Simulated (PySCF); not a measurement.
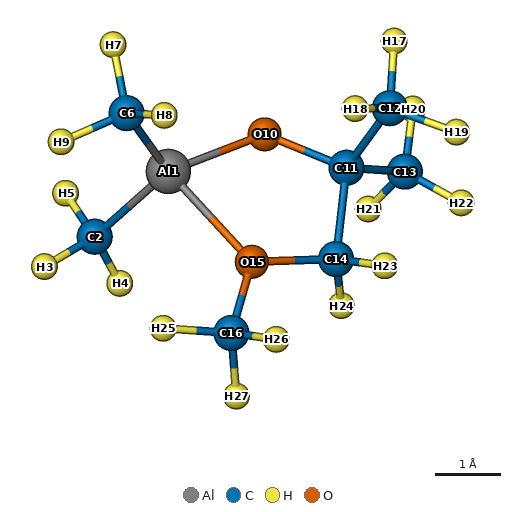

Starting structure of C7H17AlO2. The picture is a ball-and-stick view, seen from a free direction.

The start comes from GFN2-xTB. Its atoms were then displaced at random by about 0.03 Å.

These are results of PBE0-D3(BJ)/def2-SVP geometry optimisation, gas phase in PySCF 2.14.0, density-fitted response routines, not measurements.

```xyz
27

Al    1.2347    0.3306    0.7976
C     0.9877    0.3525    2.7812
H     1.6019   -0.3881    3.2127
H     0.0989    0.1819    3.1665
H     1.3037    1.3041    3.1841
C     2.9009   -0.0642   -0.1020
H     3.4971    0.8143   -0.3753
H     2.8954   -0.6694   -1.0184
H     3.5555   -0.6047    0.6549
O     0.0321    1.3478   -0.0311
C    -1.0284    0.8491   -0.8009
C    -0.5900    0.8933   -2.2880
C    -2.3558    1.7145   -0.6238
C    -1.3012   -0.6107   -0.3736
O    -0.0541   -1.1211    0.1668
C    -0.0205   -2.4135    0.5008
H    -0.3314    1.9398   -2.5886
H     0.2345    0.2720   -2.4389
H    -1.4328    0.5301   -2.9326
H    -2.1804    2.7229   -0.9205
H    -2.5473    1.7131    0.4388
H    -3.0895    1.1958   -1.1632
H    -1.5107   -1.2016   -1.3208
H    -2.0627   -0.6580    0.3397
H     0.9989   -2.6890    0.9394
H    -0.1682   -3.0224   -0.4253
H    -0.8208   -2.7645    1.2408
```

Question: Predict the outcome.

Answer: The atom that moves furthest after the best rigid fit is H8 (0.84 Å). Largest moves by element: H 0.84 Å, C 0.23 Å, O 0.16 Å, Al 0.11 Å. Some distances before and after: C2–H4 0.984 → 1.103 Å, O15–C16 1.335 → 1.412 Å, C11–C13 1.594 → 1.524 Å, C12–H18 1.043 → 1.101 Å. Bond angles that change, for instance: H20–C13–H22 116.1° → 108.5°, Al1–C2–H4 119.9° → 112.3°, C11–C13–H22 104.9° → 112.2°. Among other motions, torsion angles change about Al1–C6 by about 30°. Over 23 geometry steps the energy falls by 117.5 kJ/mol.

The structure at the end:

```xyz
27

Al    1.1395    0.3716    0.7576
C     1.0377    0.1458    2.7090
H     1.5456   -0.7694    3.0609
H    -0.0035    0.1114    3.0725
H     1.5245    0.9858    3.2343
C     2.8679    0.1546   -0.1494
H     3.5470    0.9899    0.0956
H     2.7778    0.1296   -1.2479
H     3.3903   -0.7666    0.1630
O    -0.0833    1.4302    0.0416
C    -1.0243    0.8569   -0.8103
C    -0.4786    0.7896   -2.2397
C    -2.3161    1.6637   -0.7650
C    -1.3008   -0.5643   -0.2895
O    -0.0261   -1.1157    0.0546
C    -0.0440   -2.4209    0.5933
H    -0.1758    1.7985   -2.5534
H     0.4095    0.1411   -2.2845
H    -1.2277    0.4076   -2.9513
H    -2.1195    2.6785   -1.1393
H    -2.6691    1.7498    0.2732
H    -3.1103    1.2120   -1.3806
H    -1.7808   -1.2144   -1.0397
H    -1.9254   -0.5304    0.6212
H     0.9941   -2.7022    0.8117
H    -0.4654   -3.1257   -0.1403
H    -0.6360   -2.4527    1.5229
```

The end point in the same view:

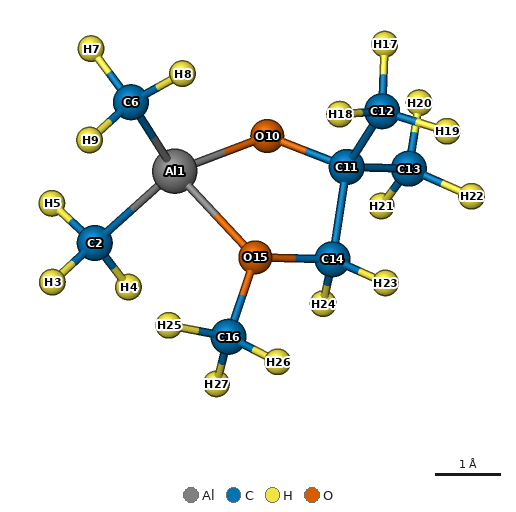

Cost: the PBE0-D3(BJ)/def2-SVP geometry optimisation behind this (27 atoms in its input) took 8.3 min of wall time on 2 threads of Intel Xeon Platinum 8259CL, with a peak memory of 1.5 GiB. The host was shared with other jobs, which can slow a run.
